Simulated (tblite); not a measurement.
## Run report: C$_{2}$H$_{8}$Ge, frequency calculation

The run: frequency calculation of C$_{2}$H$_{8}$Ge (ethylgermane), SMILES C[CH2][GeH3]. Method and program: GFN2-xTB harmonic vibrations, gas phase (tblite 0.8.0).

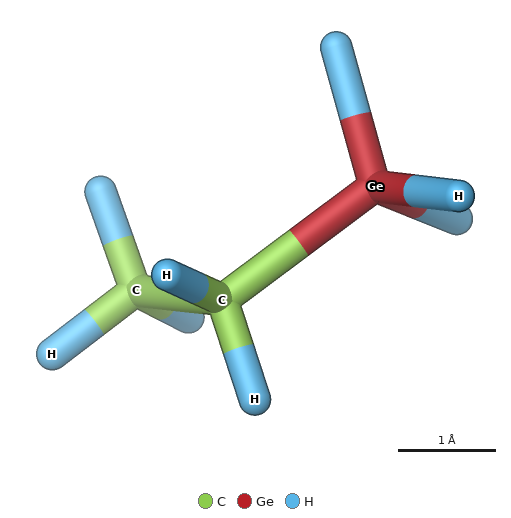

Fig. 1: The structure (stick view, seen at a tilt). Sticks mark near contacts.

### Input file
```
{"job": {"kind": "ir", "xc": "GFN2-xTB", "basis": "xTB"}, "charge": 0, "multiplicity": 1}
C     -1.293334     0.624986    -0.166010
C     -0.411996    -0.616517    -0.124683
Ge     1.482514    -0.186818     0.224689
H     -1.248080     1.158223     0.782396
H     -0.962394     1.304205    -0.950161
H     -2.331411     0.358970    -0.359910
H     -0.771145    -1.297837     0.649364
H     -0.484502    -1.153214    -1.072696
H      2.046584     0.706718    -0.834100
H      1.651154     0.523480     1.530005
H      2.333459    -1.416856     0.269179
```

The first line tells a small driver script what to run in tblite; the rest is the geometry in Å.

Run on 1 CPU thread, shared host.

Run as:
```bash
OMP_NUM_THREADS=1 python <driver script> task.json out
```

### Log
```
mode    cm-1     km/mol
  1     119.2      0.05
  2     213.8      0.24
  3     215.7      0.31
  4     457.5     39.62
  5     487.7     61.75
  6     585.2     54.74
  7     736.3    105.21
  8     783.1    415.23
  9     860.5    104.25
 10     866.5    125.91
 11     973.1     11.54
 12    1009.9      5.65
 13    1069.0      6.50
 14    1231.6      5.59
 15    1262.4      2.28
 16    1415.8      0.88
 17    1464.3      0.46
 18    1500.8      1.89
 19    1504.3      3.33
 20    1980.1    154.26
 21    2068.6    502.72
 22    2070.7    487.78
 23    2948.1     44.29
 24    2963.6     31.37
 25    3010.4     55.29
 26    3010.7     49.16
 27    3019.8     22.91
ZPE 226.266  H(298)-E 243.786  G(298)-E 150.668 kJ/mol  S 312.32 J/(mol K)
```

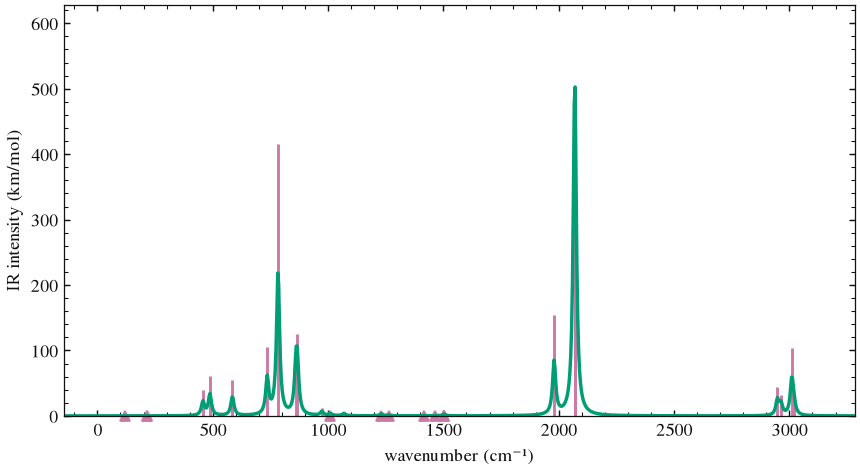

Fig. 2: Harmonic infrared spectrum, unscaled: sticks (degenerate modes added up, dark ones marked on the axis) with a Lorentzian envelope of 16 cm⁻¹ full width, scaled to the tallest stick. 27 modes from 119 to 3020 cm⁻¹, none imaginary. The strongest line is at 2069 cm⁻¹ (503 km/mol).

### Results in brief

- outcome: converged
- total energy: −279.3851 eV
- zero-point energy: 54.0790 kcal/mol
- peak memory: 0.19 GiB

The GFN2-xTB harmonic vibrations run behind this (11 atoms in its input) took 0.2 s (wall time) on one thread of Arm Neoverse V1. The machine was shared, so the time is rough.
